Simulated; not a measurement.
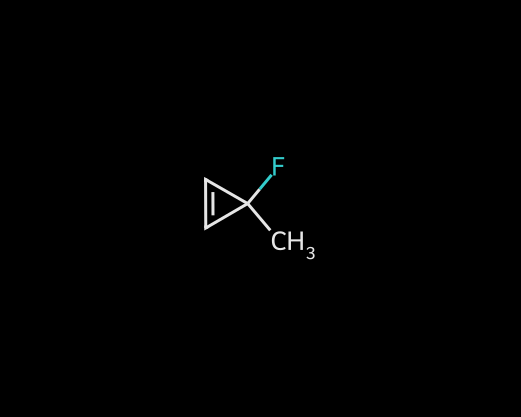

A structural formula.

**Write the SMILES.**

CC1(F)C=C1

**What is the molecular formula?**

C4H5F.

**An optimisation with PBE0-D4/def2-TZVP gave a structure of which point group?**

Cs.

More results for the same structure follow; atom numbers are the same in all pictures, views and colours differ. The computed structure is the end point of a PBE0-D4/def2-TZVP optimisation.

**Shape**

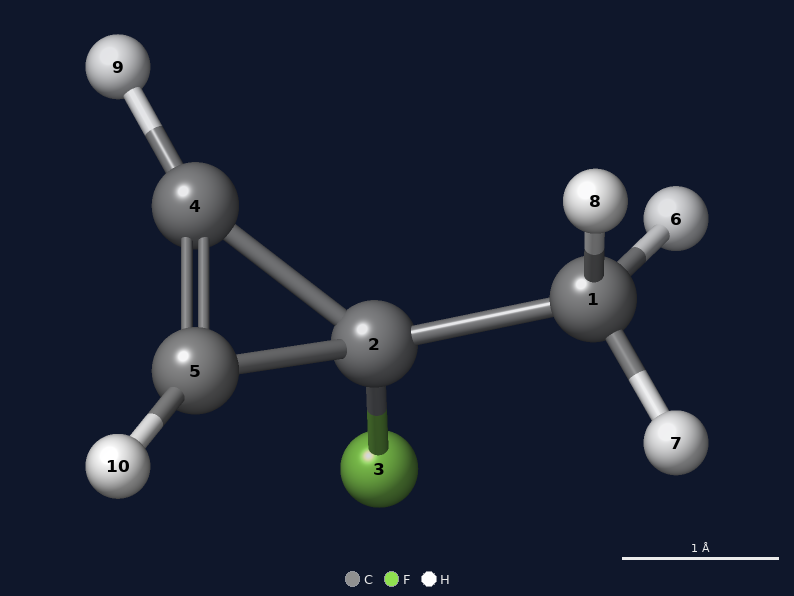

Numbered structure.

**How are the neighbours of atom 1 arranged?**

C1 has 4 neighbours (C2 at 1.50, H6 at 1.09, H7 at 1.09, H8 at 1.09 Å); the arrangement is tetrahedral.

**What is the dihedral angle C1–C2–C4–C5?**

112° in size, that is anticlinal.

**Dipole moment**

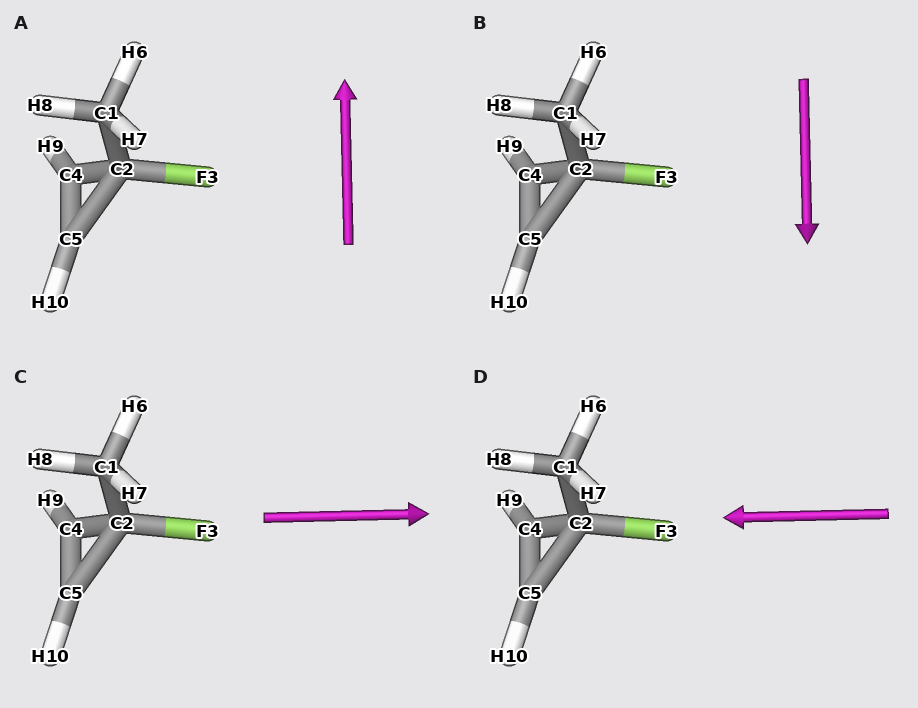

The same molecule four times, each with an arrow. Level of theory: RKS ωB97M-V/def2-TZVPP.

**Which arrow points along the dipole moment, from the negative to the positive end?**

D. The dipole moment is 2.19 D; it points from the side of F3 to the side of H8, H9, H10 (the outermost atoms at the two ends).

**Thermal motion**

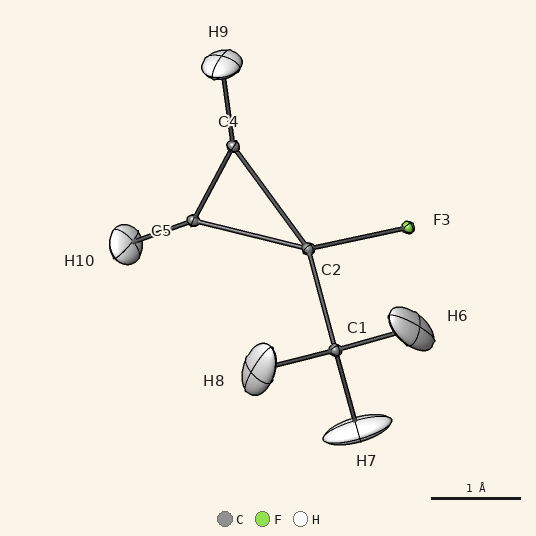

Displacement ellipsoids at the 50 % level, from the internal vibrations of the free molecule (harmonic, no overall translation or rotation; no half-axis is drawn under 0.075 Å). Vibrations computed with RKS PBE0-D4/def2-TZVP. Temperature: 298 K.

Give the displacement parameters, one line for each set of equivalent atoms.

```csv
atom,U_eq (Å²),rms amplitudes (Å)
C1,0.0013,"0.030, 0.038, 0.040"
C2,0.0015,"0.032, 0.039, 0.045"
F3,0.0010,"0.026, 0.034, 0.035"
"C4, C5",0.0015,"0.025, 0.041, 0.047"
"H6, H7",0.0308,"0.077, 0.138, 0.260"
H8,0.0294,"0.079, 0.140, 0.250"
"H9, H10",0.0187,"0.076, 0.142, 0.174"
```

**Levels of theory compared**

Program: an electronic-structure code.

Tabulate HOMO–LUMO gap (eV), HOMO energy (eV) at these levels: B3LYP-D4/def2-TZVPP; PBE-D4/def2-TZVPP; PBE0-D4/def2-SVP; PBE0-D4/def2-TZVPP; SPW92 (LDA)/def2-TZVPP; r2SCAN-D4/def2-TZVPP; revPBE-D4/def2-TZVPP; ωB97X-V/def2-TZVPP.

```csv
level,HOMO–LUMO gap (eV),HOMO energy (eV)
B3LYP-D4/def2-TZVPP,7.36,−7.87
PBE-D4/def2-TZVPP,5.29,−6.63
PBE0-D4/def2-SVP,7.92,−7.98
PBE0-D4/def2-TZVPP,7.83,−8.08
SPW92 (LDA)/def2-TZVPP,5.16,−6.77
r2SCAN-D4/def2-TZVPP,5.83,−6.89
revPBE-D4/def2-TZVPP,5.34,−6.57
ωB97X-V/def2-TZVPP,12.53,−10.47
```

Timing: 11 timed runs behind this (inputs of 10 atoms) took 1.5 s to 3.4 min of wall time each (median 7 s), on 2 threads of Arm Neoverse V1. Among them: PBE0-D4/def2-SVP single point, 1.5 s; PBE-D4/def2-TZVPP single point, 3.6 s; B3LYP-D4/def2-TZVPP single point, 7 s; r2SCAN-D4/def2-TZVPP single point, 7.5 s; wB97M-V/def2-TZVPP single point, 17 s; PBE0-D4/def2-TZVP vibrational analysis, 3.4 min. Launch command: `dft run in.yaml --threads 2 --pin off --events-out ev --progress --plain --max-ram 4352MiB`. Each time covers all that its run computed. The hosts were shared, so the times are rough. The program was a development build.
